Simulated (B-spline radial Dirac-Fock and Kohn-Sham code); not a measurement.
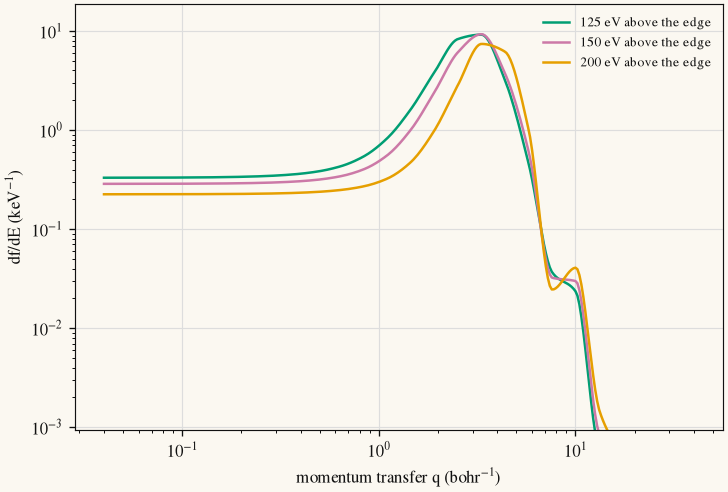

The generalised oscillator strength of one subshell against momentum transfer, at the energies in the key. Species: neutral Cm, P1 (6s) edge at 60.1 eV (a computed orbital energy). Method: first Born approximation, a Dirac–Hartree–Slater potential with a Latter tail, continuum alone (no white lines) (computed with a radial B-spline solver).

What is the optical limit 200 eV above the edge?

Answer. 0.225 keV⁻¹.

Is there a maximum at finite q at 200 eV above the edge?

Answer. Yes, 7.41 keV⁻¹ near q = 3.3 bohr⁻¹.
